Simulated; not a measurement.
# Simulated STM of Co monolayer on Hf(0001), started ferromagnetic, part 2 of 5

Aim: Tersoff-Hamann images and vacuum spectra of Co monolayer on Hf(0001), started ferromagnetic.

Plane-wave DFT, PBE, built-in PAW (the session's first sound run).

So far, work function, upper face (eV): step 2 (relaxing the slab) 4.08.

### 3. Images and spectra

This step: plane-wave DFT, PBE, built-in PAW; Tersoff-Hamann images.

In the Tersoff-Hamann model the current follows the density of the states between the Fermi level and the bias, at the tip's place. That density is a faint tail, so the mesh is dense, empty bands are added and converged tightly, and narrow windows give the spectrum.

File input.yaml:

```yaml
crystal:
  lattice:
    - [6.4, 0.0, 0.0]
    - [1.6, 2.7712812921, 0.0]
    - [0.0, 0.0, 26.6995584]
  atoms:
    - { symbol: Hf, position: [0.0, 0.0, 0.3183573253] }
    - { symbol: Hf, position: [0.5, 0.0, 0.3183573253] }
    - { symbol: Hf, position: [0.33333333, 0.66666667, 0.4131603914] }
    - { symbol: Hf, position: [0.83333333, 0.66666667, 0.4131603914] }
    - { symbol: Hf, position: [1.62e-08, -1.62e-08, 0.508971706] }
    - { symbol: Hf, position: [0.5000000162, -1.62e-08, 0.508971706] }
    - { symbol: Hf, position: [0.3333333629, 0.6666666371, 0.6070884256] }
    - { symbol: Hf, position: [0.8333333629, 0.6666666371, 0.6070884256] }
    - { symbol: Co, position: [3.55e-08, -3.55e-08, 0.6719077996], spin: 3.0 }
    - { symbol: Co, position: [0.5000000355, -3.55e-08, 0.6719077996], spin: 3.0 }
magnetization:
  spin_polarized: true
kpoints:
  mp_grid: { grid: [12, 24, 1] }
hamiltonian:
  xc: pbe
scf:
  occupations: { method: fermi_dirac, width: 0.05 }
  convergence: { dr2_threshold: 1.0e-09 }
  n_extra_bands: 22
efield:
  axis: 3
  dipole_correction: true
  ramp_position: 0.97
  ramp_width: 0.06
output:
  band_densities:
    - { e_range: [-0.3, 0] }
    - { e_range: [-1.0, 0] }
    - { e_range: [-2.0, 0] }
    - { e_range: [0, 0.3] }
    - { e_range: [0, 1.0] }
    - { e_range: [0, 2.0] }
    - { e_range: [-2.0, -1.8] }
    - { e_range: [-1.8, -1.6] }
    - { e_range: [-1.6, -1.4] }
    - { e_range: [-1.4, -1.2] }
    - { e_range: [-1.2, -1.0] }
    - { e_range: [-1.0, -0.8] }
    - { e_range: [-0.8, -0.6] }
    - { e_range: [-0.6, -0.4] }
    - { e_range: [-0.4, -0.2] }
    - { e_range: [-0.2, 0.0] }
    - { e_range: [0.0, 0.2] }
    - { e_range: [0.2, 0.4] }
    - { e_range: [0.4, 0.6] }
    - { e_range: [0.6, 0.8] }
    - { e_range: [0.8, 1.0] }
    - { e_range: [1.0, 1.2] }
    - { e_range: [1.2, 1.4] }
    - { e_range: [1.4, 1.6] }
    - { e_range: [1.6, 1.8] }
    - { e_range: [1.8, 2.0] }
  band_residual_tolerance: 0.0001
  dos: { projected: true, e_range: [-5, 4] }
  write_potential: true
  write_density: true
  volumetric_format: npy
```

Launch:

```console
$ dft run input.yaml --threads 4 --pin off --max-ram 12288MiB --backend cpu --events-out ev --progress --plain --runs-dir out
```

Numbers of over 12 decimals in the logs are rounded to 6 here.

The log of the run:

```text
Warning: the band count 143 (scf.n_extra_bands) hosts the net moment |M| = 6.0000 μB (N_el = 242) but caps the reachable moment at 2·n_bands − N_el = 44.0000 μB, below the 149 bands that the automatic rule leaves for it — a moment growing past the seed, or the majority channel's smearing tail, pins there with fewer empty majority states than that count leaves; raise or omit scf.n_extra_bands unless the cap is intended
[...]
Crystal: 10 atoms, lattice volume = 473.549 Å³
Basis set: ecut = 420 eV, 9297 PW (Γ)
Bands: 143, of which v1, the nominal top of the filled ones, is band 121 counted from 1 (120 counted from 0)
Symmetry: 4 space group operations
k-points: 85 of 288 (time reversal used)
[...]
Starting moments: Σ|m| = 6 μB on 2 of 10 sites
[...]
SCF iter   1: F=—  HF=-136021.242569 eV  |F-HF|=—  |Δ(HF+E_count)|=         —  Δρ=4.19e-2 (↑3.77e-2 ↓4.19e-2)  dr2=8.54e1  dr2_m=5.64e0  M=2.924 μB ∫|m|=3.838 μB  β_m=0.58  ethr=3.10e-3  p=-0.000 e·Å  D=-6.75e-9 V/Å  ΔV_dip=0.00 eV  dr2_dipole=2.37e1  V_vac-E_F(+/−)=6.76/6.76 eV  ⟨swp⟩=7.5  Hψ=81503  notcnv=0  defer=101
[...]
SCF iter  25: F=-136018.569383 eV  HF=-136018.569383 eV  |F-HF|=8.73e-11  |Δ(HF+E_count)|=  5.82e-11  Δρ=4.34e-8 (↑3.16e-8 ↓4.34e-8)  dr2=3.52e-11  dr2_m=4.48e-12  M=2.492 μB ∫|m|=3.335 μB  ethr=1.00e-12  p=0.030 e·Å  D=1.15e-2 V/Å  ΔV_dip=-0.31 eV  dr2_dipole=1.51e-11  V_vac-E_F(+/−)=4.09/4.40 eV  ⟨swp⟩=13.3  Hψ=83324  notcnv=0
SCF 1 converged in 25 iterations: F = -136018.569383 eV  dr2 = 3.52e-11
[...]
NSCF: frozen V_eff on 85 k-points
efield: sawtooth ramp at fractional position 0.9700 (kept from the solve that this one continues, or follows in the run), width 0.0600; the density the first Hamiltonian is built on has a dipole p = 0.030 e·Å; the dipole correction subtracts the counter field D = 1.15e-2 V/Å, which shifts the + side's vacuum level by -0.31 eV against the − side's; the planar-averaged density in the ramp window peaks in size at 1.7e-6 e/Å³
SCF converged after 25 iterations
Magnetization: 2.4916 μB (122.2458 up, 119.7542 down)
Absolute magnetization: 3.3412 μB (∫|ρ↑−ρ↓|, with the PAW one-centre terms)
[...]
Per-site moments (μB) at R_I (Å): [(0.000736735, 1.292666), (0.000736735, 1.292666), (-4.1746846402501875e-5, 1.292666), (-4.17468464024972e-5, 1.292666), (0.044340, 1.301652), (0.044340, 1.301652), (-0.060109, 1.044243), (-0.060109, 1.044243), (1.277030, 1.044243), (1.277030, 1.044243)]
Free energy (F): -136018.569383 eV
[...]
Internal energy: -136018.464144 eV  (E = F + TS)
E sigma→0 (E₀):  -136018.516763 eV
Entropy (-TS):   -0.105239 eV (-10.524 meV/atom)
Fermi energy:    5.988531 eV
Dipole field:    D = 0.011518 V/Å  (p = 0.030142 e·Å, saw-weighted, corrected)
Work function:   Φ+ = 4.0906 eV   Φ− = 4.3981 eV
[...]
--- Band table (eV; the first three rows and the last of 170) ---
  k-point 0 ↑: bands = [... 117 lower, 5.1620, 5.7187, 5.9236, 6.3327, 6.3987, 6.4442, 7.0818, 7.1818, ... 18 higher]
  k-point 1 ↑: bands = [... 117 lower, 5.1803, 5.7451, 5.9143, 6.3146, 6.3437, 6.4336, 7.0034, 7.0652, ... 18 higher]
  k-point 2 ↑: bands = [... 117 lower, 5.2206, 5.8058, 5.8760, 6.1897, 6.2505, 6.4146, 6.8111, 6.8331, ... 18 higher]
  k-point 84 ↓: bands = [... 117 lower, 5.3843, 5.5317, 5.5317, 6.0494, 6.0494, 6.2605, 6.2605, 6.5308, ... 18 higher]
--- Band densities, each state counted as filled ---
  window                                       electrons  max residual (eV)  cut levels
  e_range: [-0.3, 0]                 2.215278 + 1.666667             1.6e-6           0
  e_range: [-1, 0]                   5.659722 + 8.420139             1.6e-6           0
  e_range: [-2, 0]                 14.878472 + 14.722222             1.6e-6           0
  e_range: [0, 0.3]                  1.597222 + 2.187500             3.8e-6           0
  e_range: [0, 1]                    5.899306 + 7.406250             4.9e-5           0
  e_range: [0, 2]                  12.121528 + 13.916667             9.1e-6           0
  e_range: [-2, -1.8]                1.680556 + 0.694444             1.3e-6           0
  e_range: [-1.8, -1.6]              2.569444 + 0.500000             1.3e-6           0
  e_range: [-1.6, -1.4]              1.381944 + 1.475694             1.3e-6           0
  e_range: [-1.4, -1.2]              1.770833 + 1.815972             1.1e-6           0
  e_range: [-1.2, -1]                1.815972 + 1.815972             1.2e-6           0
  e_range: [-1, -0.8]                1.062500 + 2.468750             1.2e-6           0
  e_range: [-0.8, -0.6]              1.125000 + 1.802083             1.2e-6           0
  e_range: [-0.6, -0.4]              1.006944 + 1.690972             1.3e-6           0
  e_range: [-0.4, -0.2]              0.885417 + 1.267361             1.3e-6           0
  e_range: [-0.2, 0]                 1.579861 + 1.190972             1.6e-6           0
  e_range: [0, 0.2]                  1.034722 + 1.375000             3.8e-6           0
  e_range: [0.2, 0.4]                1.177083 + 1.458333             3.6e-6           0
  e_range: [0.4, 0.6]                1.201389 + 1.510417             4.8e-5           0
  e_range: [0.6, 0.8]                0.875000 + 1.597222             4.9e-5           0
  e_range: [0.8, 1]                  1.611111 + 1.465278             4.7e-5           0
  e_range: [1, 1.2]                  1.635417 + 1.593750             4.6e-5           0
  e_range: [1.2, 1.4]                1.204861 + 1.715278             8.0e-6           0
  e_range: [1.4, 1.6]                1.010417 + 1.006944             9.1e-6           0
  e_range: [1.6, 1.8]                1.142361 + 1.006944             7.6e-6           0
  e_range: [1.8, 2]                  1.229167 + 1.187500             6.8e-6           0
```

Wall time 30 min (4 threads of Arm Neoverse V1, shared host); peak memory 10 GiB.

Reading the cycles: dr2 is the Hartree energy of the density residual (eV), the measure of convergence; HF is the Harris–Foulkes estimate of the energy, which meets the free energy F at convergence.

Numbers from this step:

- energy at zero smearing: -136018.5168 eV
- total moment: 2.492 μB
- work function, upper face: 4.091 eV
- work function, lower face: 4.398 eV
- dipole along the normal: 0.03014 e·Å
- decay constant at -0.3 V: 1.123 Å⁻¹
- decay constant at -1 V: 1.146 Å⁻¹
- decay constant at -2 V: 1.182 Å⁻¹
- decay constant at +0.3 V: 1.068 Å⁻¹
- decay constant at +1 V: 0.9833 Å⁻¹
- decay constant at +2 V: 0.9286 Å⁻¹
- step between the vacuum levels: -0.3075 eV

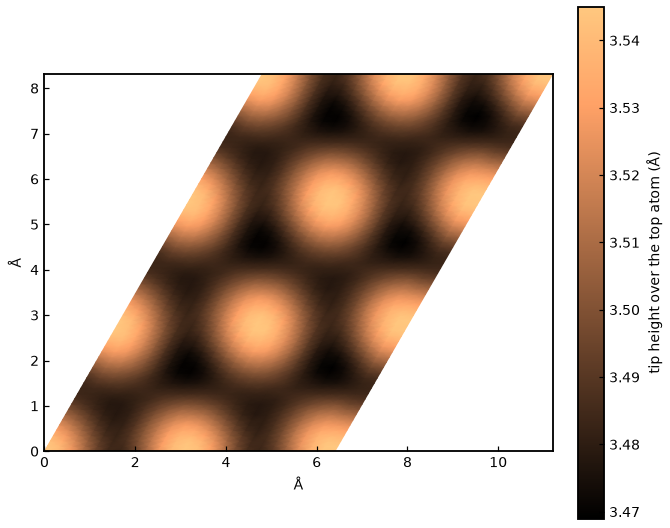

Tip height over the top atom over a1 and a2. Constant current at the density 2.204e-05 e/Å^3, sample bias +0.3 V. The cell is repeated, with its origin at the lower left corner.

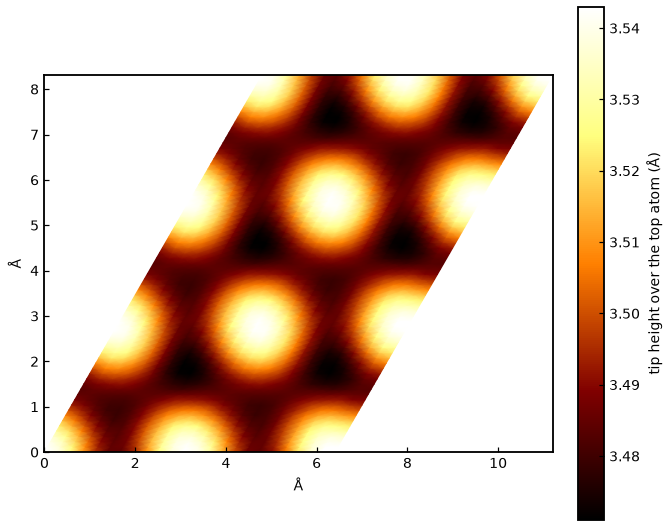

Tip height over the top atom over a1 and a2. Constant current at the density 2.562e-05 e/Å^3, sample bias +0.3 V, tip polarisation 0.4 along the up spin. The cell is repeated, with its origin at the lower left corner.

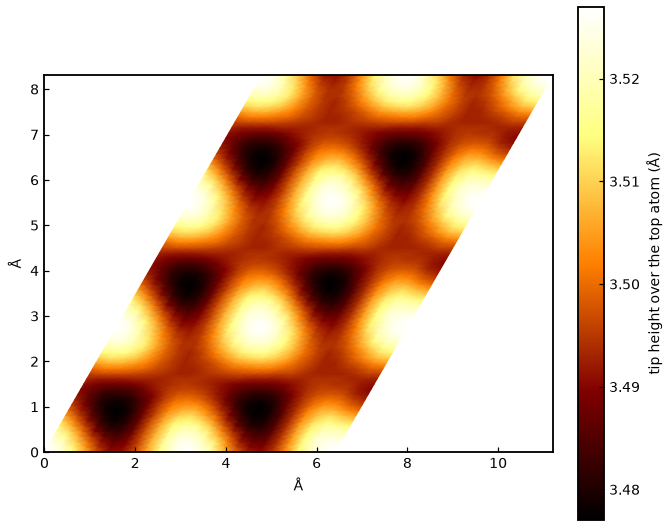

Tip height over the top atom over a1 and a2. Constant current at the density 7.696e-04 e/Å^3, sample bias +2 V, tip polarisation 0.4 along the up spin. The cell is repeated, with its origin at the lower left corner.

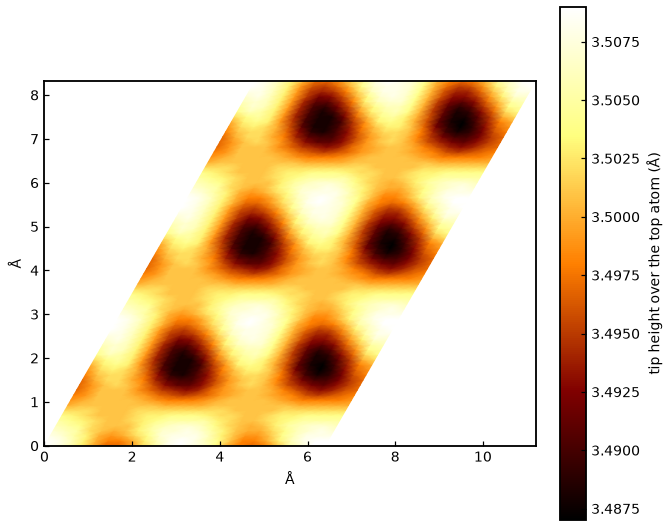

Tip height over the top atom over a1 and a2. Constant current at the density 1.369e-04 e/Å^3, sample bias -2 V, tip polarisation 0.4 along the up spin. The cell is repeated, with its origin at the lower left corner.

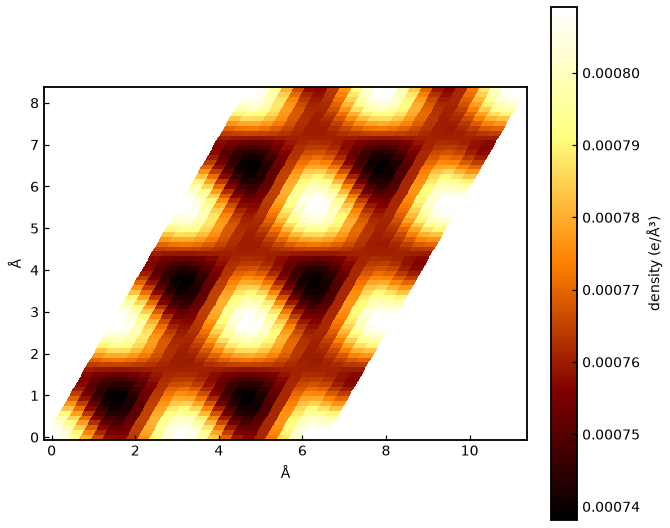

Density over a1 and a2. Constant height 3.5 Å over the top atom, sample bias +2 V, tip polarisation 0.4 along the up spin. The cell is repeated, with its origin at the lower left corner.

The local density of states 4 A over the top atom by energy, zero at the Fermi level; values in e/(Å³ eV):

```csv
energy (eV),mean over the cell,over the first top atom,over the second top atom,over Co (atom 9),over Hf (atom 7)
-1.90,1.5e-5,1.5e-5,1.5e-5,1.5e-5,1.5e-5
-1.70,5.7e-6,5.1e-6,5.1e-6,5.1e-6,6.0e-6
-1.50,7.3e-6,6.8e-6,6.8e-6,6.8e-6,7.5e-6
-1.30,2.8e-5,2.8e-5,2.8e-5,2.8e-5,2.7e-5
-1.10,3.9e-5,4.1e-5,4.1e-5,4.1e-5,3.7e-5
-0.90,3.1e-6,2.0e-6,2.0e-6,2.0e-6,3.4e-6
-0.70,5.2e-6,3.3e-6,3.3e-6,3.3e-6,6.4e-6
-0.50,1.7e-5,1.5e-5,1.5e-5,1.5e-5,1.8e-5
-0.30,3.4e-5,3.4e-5,3.4e-5,3.4e-5,3.4e-5
-0.10,3.9e-5,4.1e-5,4.1e-5,4.1e-5,3.7e-5
0.10,2.7e-5,2.9e-5,2.9e-5,2.9e-5,2.6e-5
0.30,3.7e-5,3.9e-5,3.9e-5,3.9e-5,3.6e-5
0.50,9.4e-5,1.0e-4,1.0e-4,1.0e-4,9.2e-5
0.70,1.9e-4,2.0e-4,2.0e-4,2.0e-4,1.8e-4
0.90,4.7e-5,4.8e-5,4.8e-5,4.8e-5,4.6e-5
1.10,6.2e-5,6.2e-5,6.2e-5,6.2e-5,6.2e-5
1.30,1.5e-4,1.5e-4,1.5e-4,1.5e-4,1.6e-4
1.50,3.7e-4,3.8e-4,3.8e-4,3.8e-4,3.6e-4
1.70,4.1e-4,4.3e-4,4.3e-4,4.3e-4,4.1e-4
1.90,2.5e-4,2.6e-4,2.6e-4,2.6e-4,2.5e-4
```

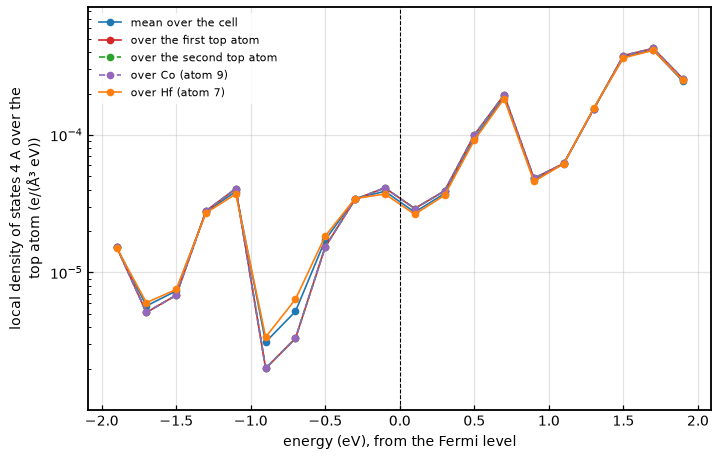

Local density of states 4 A over the top atom, plotted against energy.

Table of spin polarisation of the vacuum states at 4 A by energy, zero at the Fermi level:

```csv
energy (eV),mean over the cell,over the first top atom,over the second top atom,over Co (atom 9),over Hf (atom 7)
-1.90,0.875,0.850,0.850,0.850,0.877
-1.70,0.883,0.772,0.773,0.772,0.920
-1.50,-0.619,-0.775,-0.774,-0.775,-0.575
-1.30,0.272,0.285,0.285,0.285,0.252
-1.10,0.721,0.756,0.756,0.756,0.725
-0.90,-0.441,-0.441,-0.441,-0.441,-0.490
-0.70,-0.100,0.365,0.360,0.365,-0.339
-0.50,-0.168,0.0253,0.0239,0.0253,-0.267
-0.30,-0.334,-0.301,-0.302,-0.301,-0.350
-0.10,0.193,0.197,0.197,0.197,0.177
0.10,0.236,0.240,0.239,0.240,0.229
0.30,0.695,0.679,0.679,0.679,0.709
0.50,0.103,0.0877,0.0878,0.0877,0.101
0.70,-0.958,-0.959,-0.959,-0.959,-0.957
0.90,-0.164,-0.237,-0.237,-0.237,-0.157
1.10,-0.176,-0.190,-0.190,-0.190,-0.169
1.30,-0.116,-0.103,-0.104,-0.103,-0.117
1.50,0.401,0.406,0.406,0.406,0.400
1.70,-0.285,-0.277,-0.277,-0.277,-0.275
1.90,-0.583,-0.570,-0.570,-0.570,-0.545
```

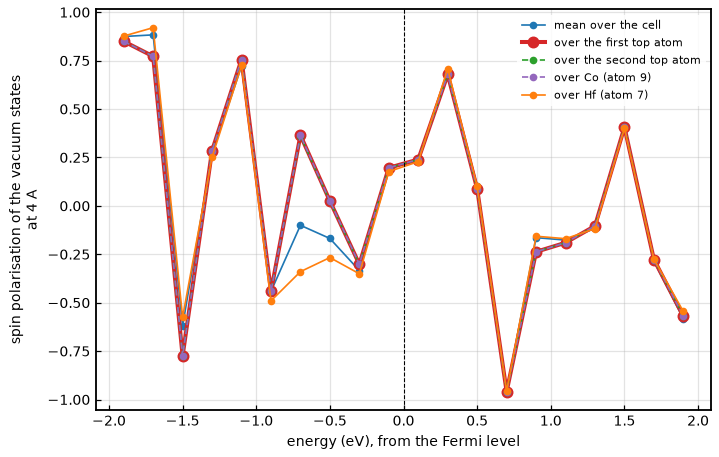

Spin polarisation of the vacuum states at 4 A against energy.

States from -1 to 0 eV. The planar mean of the window's density by height over the top atom:

```csv
height over the top atom (Å),planar mean of the window's density (e/Å³)
1.50,0.00640
1.75,0.00356
2.00,0.00197
2.25,0.00110
2.50,6.2e-4
2.75,3.5e-4
3.00,2.0e-4
3.25,1.1e-4
3.50,6.2e-5
3.75,3.5e-5
4.00,2.0e-5
4.25,1.1e-5
4.50,6.3e-6
4.75,3.5e-6
5.00,2.0e-6
5.25,1.1e-6
5.50,6.4e-7
5.75,3.6e-7
6.00,2.1e-7
6.25,1.2e-7
6.50,6.8e-8
6.75,4.0e-8
7.00,2.4e-8
```

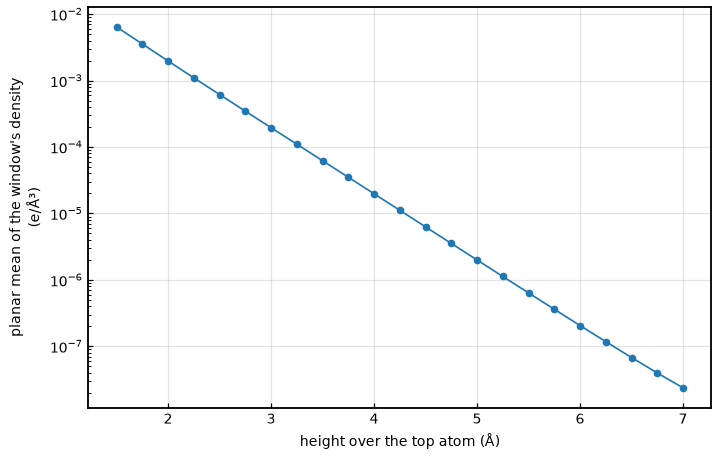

Planar mean of the window's density against height over the top atom.

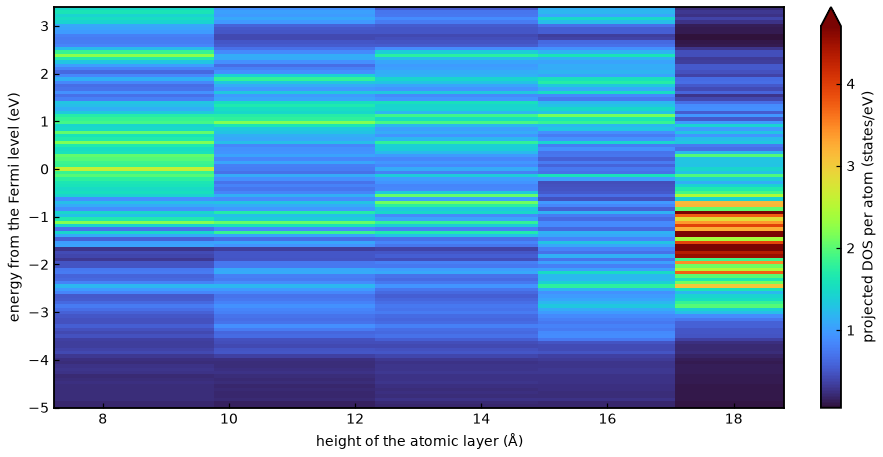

Projected DOS per atom over height of the atomic layer and energy from the Fermi level. Layers: Hf2 Hf2 Hf2 Hf2 Co2 from below.

Site moment by atom:

```csv
atom,site moment (μB)
Hf1,0.00
Hf2,0.00
Hf3,0.00
Hf4,0.00
Hf5,0.04
Hf6,0.04
Hf7,-0.06
Hf8,-0.06
Co9,1.28
Co10,1.28
```

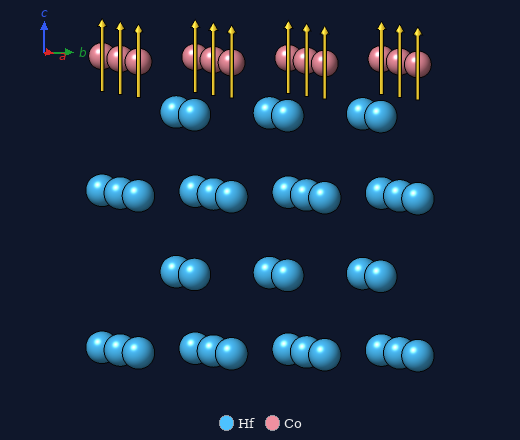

Site moment as arrows, the longest 1.28 μB. Up and down stand for the sign. Arrows give size and sign along the axis of quantisation, drawn up and down the page. 1×3×1 cells are drawn. Some periodic images of atoms are drawn too.

(Part 2 of 5 ends here.)

[Logs are printed without paths, hosts, clocks, repeated set-up lines and the standing remarks that a program may print on its own settings, such as how far it seeks lower states.]

[Hosts, paths, dates, database ids (printed as entryN), source tags and the programs' standing remarks are cut or masked in the printed files.]
